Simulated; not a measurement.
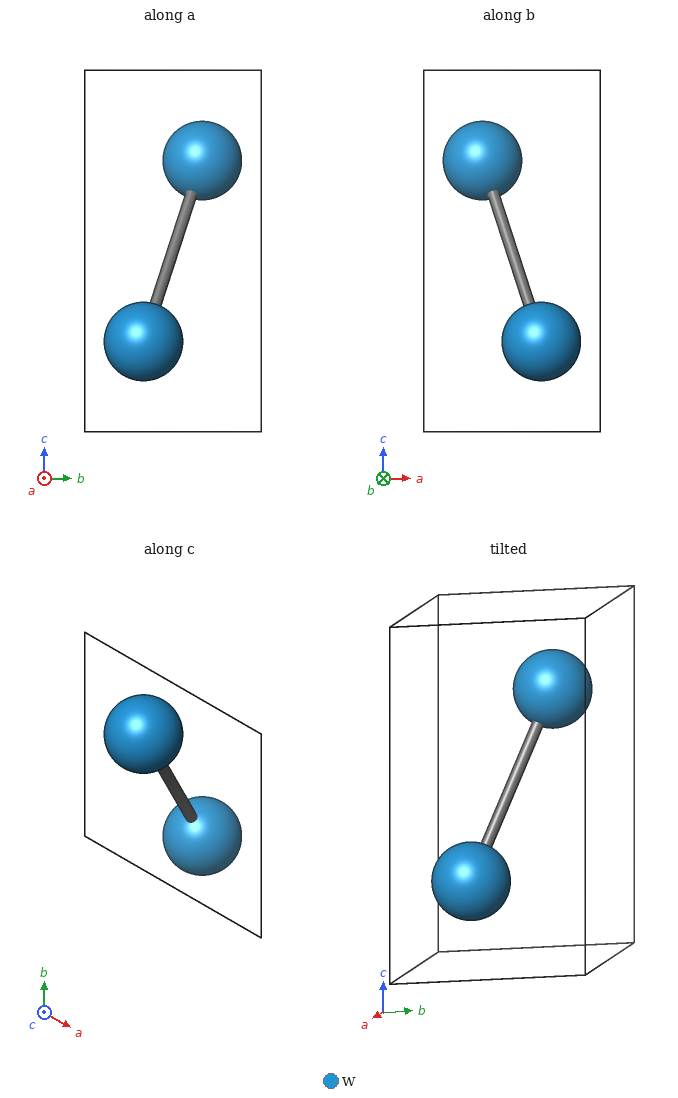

The crystal in a ball-and-stick representation, seen along the a axis, along the b axis, along the c axis and slightly off an axis. The lines enclose the conventional unit cell; boundary atoms appear with their images.

Lattice parameters: a = 2.783 Å, b = 2.783 Å, c = 4.940 Å, α = 90.00°, β = 90.00°, γ = 120.00°. Put a along x and b in the xy plane.

**From the views, write a POSCAR file.**

```
W
1.0
     2.783    0.000    0.000
    -1.391    2.410    0.000
     0.000    0.000    4.940
W
2
Direct
  0.3333 0.6667 0.7500
  0.6667 0.3333 0.2500
```

Starting structure: a structure type filled with this element by a generator (whether the element takes this form wasn't checked). It was relaxed at fixed volume with the program, DFT PBE, spin-orbit coupling, plane waves, PAW.

The PBE fixed-volume relaxation with spin-orbit coupling behind this (2 atoms in its input) took 38 s (wall time) on 4 threads (processor not recorded). The program was a development build.
